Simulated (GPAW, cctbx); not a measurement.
# How the k-point mesh changes the density of RbBr

RbBr, cubic, space group Fm3̄m (No. 225), with a = 7.010 Å. Three structure factors of the conventional cell, by PBE in GPAW, with meshes from 2 × 2 × 2 to 5 × 5 × 5 at a cutoff of 450 eV. The geometry is the one relaxed with PBE.

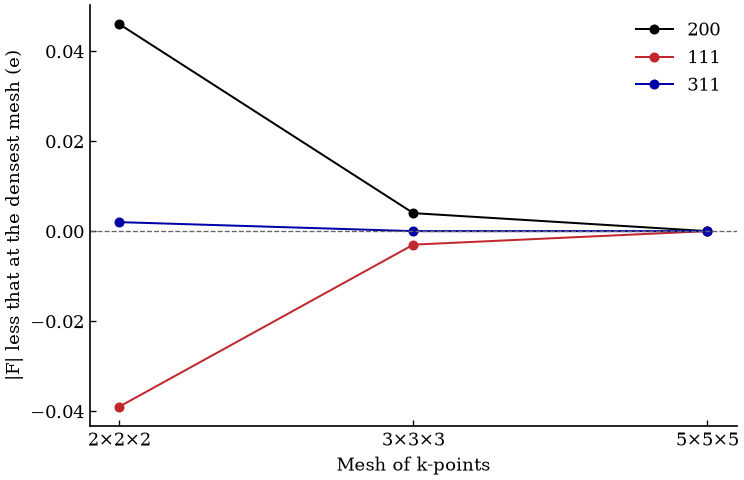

At 2 × 2 × 2 the worst of the three is off by 0.046 e from the last run. From 3 × 3 × 3 on, all three stay within 0.005 e of it. Bonding changes these structure factors by 0.92, 0.88 and 0.26 e.

Unless a measurement is named, the values are calculated.

What the underlying runs cost (RbBr), on shared hosts:

| program | run | level | atoms | k-mesh | cutoff | hardware | runs | wall time |
| --- | --- | --- | --- | --- | --- | --- | --- | --- |
| GPAW | SCF and density | PBE | 2 | 5×5×5 | 450 eV | 4 MPI ranks of Arm Neoverse N1 | 1 | 8.9 s |
| cctbx | structure factors | – | – | – | – | 1 thread of Arm Neoverse N1 | 3 | 0.49 to 0.51 s each |
| GPAW | SCF and density | PBE | 2 | 3×3×3 | 450 eV | 4 MPI ranks of Arm Neoverse N1 | 1 | 7.4 s |
| GPAW | SCF and density | PBE | 2 | 2×2×2 | 450 eV | 4 MPI ranks of Arm Neoverse N1 | 1 | 6.6 s |

Each time is that of one step. Some steps read the files of earlier runs, which need not all be listed here.
